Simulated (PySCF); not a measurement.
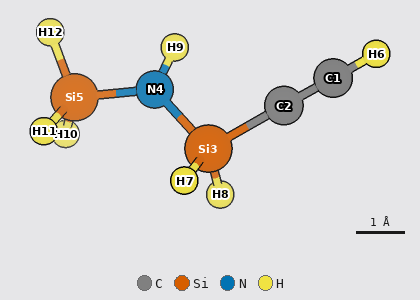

**Figure 1.** The input geometry of run 1 (ball-and-stick view, seen at a tilt; atoms are numbered from 1 in the order of the input).

**Two runs on C2H7NSi2**

System: C2H7NSi2.
Method of run 1: GIAO PBE0/pcSseg-1 NMR shielding, non-relativistic, gas phase (PySCF 2.14.0).

The geometry comes from this level: GFN2-xTB. Text and figures count atoms from 1; the logs count them from 0 in places.

### Input file, run 1
```
{"job": {"kind": "nmr", "xc": "PBE0", "basis": "pcSseg-1", "pop": false, "scf": {"damp": 0.1}, "grid": 4}, "charge": 0, "multiplicity": 1}
C      3.276714    -0.440355     0.793178
C      2.138871    -0.634419     0.458607
Si     0.392322    -0.939901    -0.076524
N     -0.460070     0.519643     0.314239
Si    -2.148312     0.856959     0.146056
H      4.272223    -0.268625     1.089461
H     -0.195860    -2.048798     0.679832
H      0.383438    -1.212735    -1.521477
H      0.126380     1.321151     0.481424
H     -2.543100     0.898183    -1.267794
H     -2.882455    -0.212280     0.822655
H     -2.358951     2.160493     0.774965
```

The first line tells a small driver script what to run in PySCF; the rest is the geometry in Å.

Launched with:
```bash
OMP_NUM_THREADS=1 python <driver script> task.json out
```

Hardware: 1 CPU thread, shared host.

### Output (run 1)
```
damping 0.10 in the first 6 cycles
final grid: 252888 points
cycle   1  E = -713.6229839977  dE =  3.067e-01  |g| = 5.188e-01  |ddm| = 3.192e+00
cycle   2  E = -713.6120947933  dE =  1.089e-02  |g| = 5.609e-01  |ddm| = 9.913e-01
cycle   3  E = -713.5694757835  dE =  4.262e-02  |g| = 7.339e-01  |ddm| = 1.006e+00
cycle   4  E = -713.4312262507  dE =  1.382e-01  |g| = 1.021e+00  |ddm| = 1.473e+00
cycle   5  E = -713.1216432110  dE =  3.096e-01  |g| = 1.559e+00  |ddm| = 1.931e+00
cycle   6  E = -709.2090139068  dE =  3.913e+00  |g| = 3.335e+00  |ddm| = 1.405e+01
cycle   7  E = -698.5704005938  dE =  1.064e+01  |g| = 6.708e+00  |ddm| = 1.510e+01
cycle   8  E = -712.2662010175  dE = -1.370e+01  |g| = 2.287e+00  |ddm| = 5.614e+00
cycle   9  E = -713.3572141560  dE = -1.091e+00  |g| = 1.068e+00  |ddm| = 2.515e+00
cycle  10  E = -713.6067569215  dE = -2.495e-01  |g| = 4.916e-01  |ddm| = 1.026e+00
cycle  11  E = -713.6734200976  dE = -6.666e-02  |g| = 2.144e-01  |ddm| = 5.125e-01
cycle  12  E = -713.6826805476  dE = -9.260e-03  |g| = 5.696e-02  |ddm| = 2.289e-01
cycle  13  E = -713.6836032304  dE = -9.227e-04  |g| = 7.829e-03  |ddm| = 5.925e-02
cycle  14  E = -713.6836198582  dE = -1.663e-05  |g| = 1.469e-03  |ddm| = 1.137e-02
cycle  15  E = -713.6836203220  dE = -4.638e-07  |g| = 5.638e-04  |ddm| = 1.885e-03
cycle  16  E = -713.6836204050  dE = -8.299e-08  |g| = 1.436e-04  |ddm| = 5.618e-04
cycle  17  E = -713.6836204102  dE = -5.225e-09  |g| = 1.496e-05  |ddm| = 1.463e-04
cycle  18  E = -713.6836204103  dE = -7.901e-11  |g| = 3.773e-06  |ddm| = 2.733e-05
converged SCF energy = -713.6836204103

GIAO shielding tensors (ppm)
atom      isotropic    diamagn.    paramagn.     s11        s22        s33       span
  0 C       84.207     260.393    -176.186     -1.570      3.793    250.399    251.969
  1 C       98.701     259.344    -160.644     -2.545      9.263    289.385    291.930
  2 Si     405.881     879.929    -474.047    362.800    398.456    456.388     93.588
  3 N      269.445     325.736     -56.291    237.885    270.606    299.843     61.958
  4 Si     406.359     879.064    -472.705    360.713    389.454    468.909    108.195
  5 H       29.793      32.947      -3.153     24.794     24.851     39.734     14.940
  6 H       26.675      28.716      -2.041     23.474     25.041     31.511      8.037
  7 H       26.603      28.835      -2.232     23.078     24.943     31.789      8.711
  8 H       31.950      33.818      -1.868     22.269     30.280     43.300     21.032
  9 H       26.929      28.590      -1.661     23.098     25.191     32.499      9.402
 10 H       27.001      28.696      -1.695     23.428     25.568     32.006      8.578
 11 H       26.984      28.433      -1.449     23.546     25.296     32.111      8.565
```

For run 2 the input was changed thus:
```diff
-"basis": "pcSseg-1"
+"basis": "6-31G*"
-"scf": {"damp": 0.1}
-"grid": 4
+"scf": {"conv": 1e-11}
```

How does run 2 compare with run 1?

The total energy of run 2 is 8.3 kcal/mol higher, which measures the change of settings and not a stability. The HOMO goes from −7.44 to −7.21 eV. The LUMO goes from −0.32 to −0.03 eV. The dipole moment goes from 0.96 to 1.06 D. Of all shieldings, the largest change is that of Si3, by +44.4 ppm. The SCF takes 11 iterations against 18. The basis functions go from 134 to 92.

### Output (run 2)
```
final grid: 94864 points
cycle   1  E = -713.6087193670  dE =  3.196e-01  |g| = 5.079e-01  |ddm| = 3.183e+00
cycle   2  E = -713.5707380583  dE =  3.798e-02  |g| = 6.429e-01  |ddm| = 1.033e+00
cycle   3  E = -713.6669988260  dE = -9.626e-02  |g| = 1.134e-01  |ddm| = 6.225e-01
cycle   4  E = -713.6697762284  dE = -2.777e-03  |g| = 4.754e-02  |ddm| = 1.248e-01
cycle   5  E = -713.6702750195  dE = -4.988e-04  |g| = 2.099e-02  |ddm| = 4.878e-02
cycle   6  E = -713.6703872502  dE = -1.122e-04  |g| = 1.841e-03  |ddm| = 1.774e-02
cycle   7  E = -713.6703883037  dE = -1.054e-06  |g| = 2.604e-04  |ddm| = 2.538e-03
cycle   8  E = -713.6703883234  dE = -1.970e-08  |g| = 3.857e-05  |ddm| = 3.400e-04
cycle   9  E = -713.6703883239  dE = -4.944e-10  |g| = 8.979e-06  |ddm| = 6.639e-05
cycle  10  E = -713.6703883239  dE = -2.399e-11  |g| = 1.119e-06  |ddm| = 1.455e-05
cycle  11  E = -713.6703883239  dE = -3.411e-12  |g| = 2.073e-07  |ddm| = 2.181e-06
converged SCF energy = -713.6703883239

GIAO shielding tensors (ppm)
atom      isotropic    diamagn.    paramagn.     s11        s22        s33       span
  0 C      105.781     270.755    -164.974     29.508     34.411    253.425    223.917
  1 C      119.620     257.700    -138.080     30.407     40.606    287.845    257.438
  2 Si     450.247     883.728    -433.480    414.229    442.721    493.792     79.563
  3 N      271.945     322.259     -50.314    242.003    271.602    302.229     60.226
  4 Si     445.047     881.955    -436.909    407.445    429.663    498.033     90.587
  5 H       30.540      30.326       0.213     25.887     25.962     39.770     13.883
  6 H       27.102      29.983      -2.882     23.774     25.504     32.027      8.254
  7 H       27.088      30.151      -3.063     23.413     25.542     32.309      8.895
  8 H       33.213      32.291       0.922     23.611     31.432     44.595     20.984
  9 H       27.369      29.620      -2.251     23.453     25.712     32.943      9.490
 10 H       27.372      29.755      -2.382     23.801     25.855     32.461      8.659
 11 H       27.475      29.427      -1.952     24.018     25.776     32.630      8.611
```

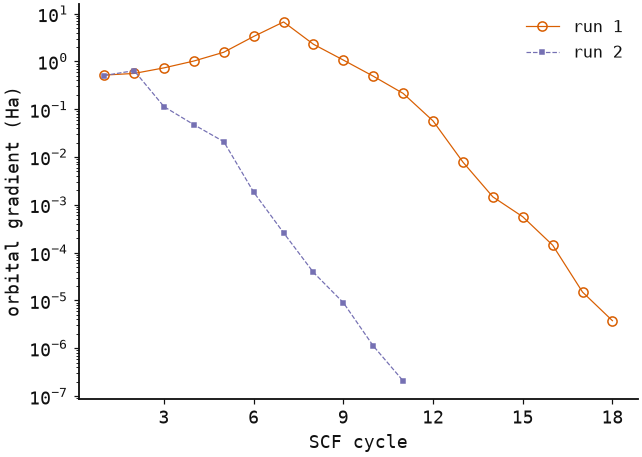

**Figure 2.** Convergence of the two runs: orbital gradient against the SCF cycle. Run 1 takes 18 cycles in all, and run 2 takes 11.

### The two runs side by side

| quantity | run 1 | run 2 |
| --- | --- | --- |
| outcome | converged | converged |
| total energy (hartree) | −713.683620 | −713.670388 |
| HOMO (eV) | −7.44 | −7.21 |
| LUMO (eV) | −0.32 | −0.03 |
| dipole moment (D) | 0.96 | 1.06 |
| shielding of C1 (ppm) | 84.2 | 105.8 |
| shielding of C2 (ppm) | 98.7 | 119.6 |
| shielding of Si3 (ppm) | 405.9 | 450.2 |
| shielding of N4 (ppm) | 269.4 | 271.9 |
| shielding of Si5 (ppm) | 406.4 | 445.0 |
| shielding of H6 (ppm) | 29.8 | 30.5 |
| shielding of H9 (ppm) | 31.9 | 33.2 |
| SCF iterations | 18 | 11 |
| basis functions | 134 | 92 |
| wall time (shared host) | 30 s | 5.9 s |

Hardware used for the timed runs behind this: one thread of Intel Xeon Platinum 8488C. The machines were shared with other jobs.
